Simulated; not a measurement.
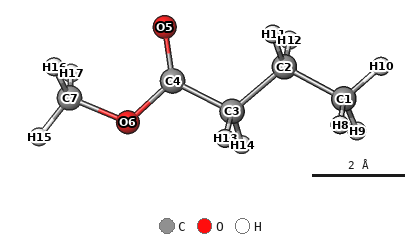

**Figure 1.** The structure (ball-and-stick view, seen at a tilt; atoms are numbered from 1 in the order of the input). Bond lengths as drawn: C–C 1.50 to 1.52 Å, C–H 1.09 to 1.10 Å and C–O 1.20 to 1.42 Å.

# C$_{5}$H$_{10}$O$_{2}$ (charge +1): single-point calculation

The run: single-point calculation of C$_{5}$H$_{10}$O$_{2}$, charge +1, multiplicity 2. Method and program: BLYP/6-31G*, UKS.

The geometry is that of the parent species in another charge or spin state. The geometry comes from this level: PBE0-D4/def2-TZVP.

Input file:
```yaml
crystal:
  periodic: [false, false, false]
  atoms:
    - {symbol: C, position_ang: [-1.209710, -0.625650, 2.539720]}
    - {symbol: C, position_ang: [-0.345350, 0.174680, 1.581900]}
    - {symbol: C, position_ang: [-0.351530, -0.409610, 0.183280]}
    - {symbol: C, position_ang: [0.496450, 0.360310, -0.789150]}
    - {symbol: O, position_ang: [1.135770, 1.345660, -0.536280]}
    - {symbol: O, position_ang: [0.455900, -0.196310, -2.008910]}
    - {symbol: C, position_ang: [1.230690, 0.463490, -3.003510]}
    - {symbol: H, position_ang: [-2.251150, -0.654750, 2.206570]}
    - {symbol: H, position_ang: [-0.861910, -1.659530, 2.620600]}
    - {symbol: H, position_ang: [-1.195040, -0.192400, 3.541880]}
    - {symbol: H, position_ang: [-0.688260, 1.211900, 1.538190]}
    - {symbol: H, position_ang: [0.684240, 0.218820, 1.947010]}
    - {symbol: H, position_ang: [-1.367540, -0.453240, -0.224520]}
    - {symbol: H, position_ang: [0.003150, -1.446290, 0.184310]}
    - {symbol: H, position_ang: [1.088690, -0.106780, -3.918970]}
    - {symbol: H, position_ang: [0.890450, 1.491310, -3.138370]}
    - {symbol: H, position_ang: [2.285150, 0.478410, -2.723730]}
basis:
  gaussian:
    orbitals: 6-31G_st_-spherical.json
total_charge: 1
magnetization:
  spin_polarized: true
  initial_magnetization: 1
hamiltonian:
  xc: {name: BLYP}
accuracy: high
output: {orbitals: {seedname: orbitals}}
```

Command:
```bash
dft run job.yaml --threads 1 --pin off --max-ram 3480MiB --events-out events.jsonl --progress --plain --runs-dir runs
```

Log:
```
Functional definition: BLYP
  name "BLYP"
  parameter beta = 0.0042
  parameter a = 0.04918
  parameter b = 0.132
  parameter c = 0.2533
  parameter d = 0.349
  exchange = b88_x(beta = beta)
  correlation = lyp_c(a = a, b = b, c = c, d = d)
2996 factors; integrals over basis functions are off by at most 2.1e-8 eV
mean field evaluation 1: about -9408.5498 eV, gradient 6.6e1 eV
mean field evaluation 2: about -9358.0405 eV, gradient 1.2e2 eV
mean field evaluation 4: about -9425.1538 eV, gradient 3.0e1 eV
mean field evaluation 8: about -9427.4030 eV, gradient 1.7e1 eV
mean field evaluation 16: about -9429.0532 eV, gradient 8.2e-1 eV
mean field evaluation 32: about -9428.0187 eV, gradient 1.2e1 eV
mean field evaluation 64: about -9428.4217 eV, gradient 3.6e0 eV
mean field -9429.09590438 eV, -346.5128832152 hartree, gradient 3.0e-8 eV, S^2 0.752107; 8 other end points of the search recorded, 0 dependent functions left out
reference -9429.09595911 eV, -346.5128852265 hartree; 28, 27 occupied and 90, 91 virtual orbitals, 2996 factors
Total energy: -9429.09595911 eV, -346.5128852265 hartree
```

Results in brief:

```csv
quantity,value
outcome,converged
total energy,−346.512885 hartree
basis functions,118
⟨S²⟩,0.752
SCF solution under orbital rotations,stable
HOMO (either spin),−12.59 eV
LUMO (either spin),−12.57 eV
hardware,"1 thread of Arm Neoverse V2, 24 GiB of memory available, shared host"
wall time,71 s
peak memory,0.53 GiB
```
